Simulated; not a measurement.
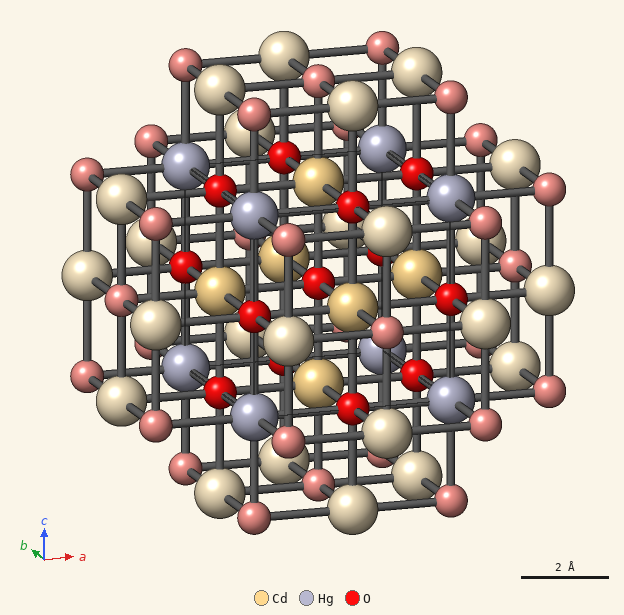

The image is a ball-and-stick drawing of a crystal, viewed slightly off an axis. The box is the conventional unit cell; atoms on or close to its faces, edges and corners are drawn wherever they repeat. Atoms outside the box are added where they are bonded to one inside, in fainter colours.

Cd3HgO4, space group Pm-3m (No. 221), a = 4.809 Å, b = 4.809 Å, c = 4.809 Å, α = 90.00°, β = 90.00°, γ = 90.00°. Its origin is a structure type filled with these elements by a generator (whether the compound takes this form wasn't checked). Earlier steps of the study, as a rule a relaxation of our own, may have changed the cell and positions, so they can lie some per cent off the listed ones. An electronic-structure calculation with the program was run on it.

This one geometry was computed with an electronic-structure code (DFT, plane waves, PAW) at four levels of theory: r2SCAN, PBE, LDA and PBE with spin-orbit coupling.

> Which level gives the highest pressure at this volume, and what does that say about its equilibrium volume?

Highest: PBE (0.0 GPa) and PBE with spin-orbit coupling (-0.1 GPa), which points to the largest equilibrium volume. Lowest, with the smallest volume: LDA (-11.1 GPa). Levels within 0.5 GPa of each other can't be told apart.

> How does the band gap change with the level of theory?

All levels give a metal, though semilocal functionals underestimate gaps and can close a small one.

> Collect the results in a table.

| level | cutoff (eV) | k-mesh of the run's cell | gap (eV) | pressure (GPa) |
| --- | --- | --- | --- | --- |
| r2SCAN | 500 | 8×8×8 | metal | -5.1 |
| PBE | 420 | 8×8×8 | metal | 0.0 |
| LDA | 420 | 8×8×8 | metal | -11.1 |
| PBE with spin-orbit coupling | 420 | 8×8×8 | metal | -0.1 |

Gaps are taken on the k-mesh, the band path or extra points of each run.

Wall time of the runs with 8 atoms in the input: LDA single point, 15 s; PBE single point, 15 s; r2SCAN single point, 20 s; PBE single point with spin-orbit coupling, 39 s. They ran on 4 threads of Intel Xeon 6975P-C (Granite Rapids). Launch command: `dft run input.yaml --threads 4 --pin off --max-ram 8192MiB --backend cpu --events-out ev --progress --plain --runs-dir out`. Each time covers all that its run computed. The hosts were shared, and the program was a development build.
